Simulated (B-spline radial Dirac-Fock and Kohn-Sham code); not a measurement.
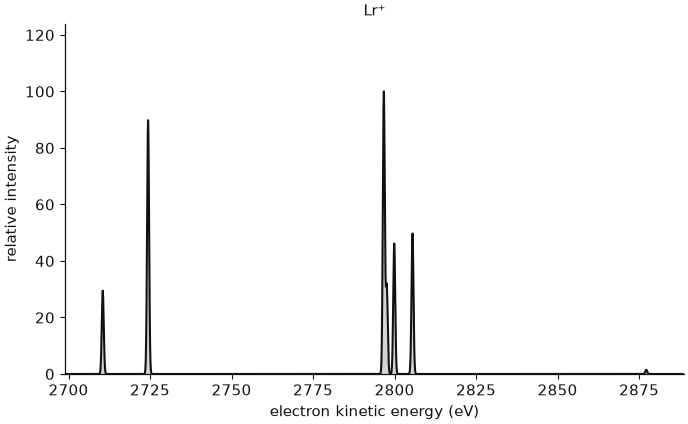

**Figure.** The Auger multiplet of an M4 hole with both final holes in N45, broadened by 0.70 eV full width. Kinetic energies count from the vacuum level; very weak lines are left out. Lines are named by their largest jj component, which in light atoms can differ from the customary names. Species: lawrencium in charge state +1 (Lr⁺) in the configuration [Rn] 5f13 7s2 7p1, which is not the ground configuration. Method: Dirac–Fock ΔSCF energies in intermediate coupling of the two holes, Coulomb rates, valence shells as spectators (computed with a B-spline radial code).

The strongest line is M4-N4N5 J=4 at 2.7967 keV (29 % of the multiplet), followed by M4-N4N4 J=2 at 2.7244 keV (26 %), M4-N4N5 J=3 at 2.8055 keV (14 %), M4-N4N5 J=2 at 2.7999 keV (13 %). The lines shown span 2.711 keV to 2.877 keV.
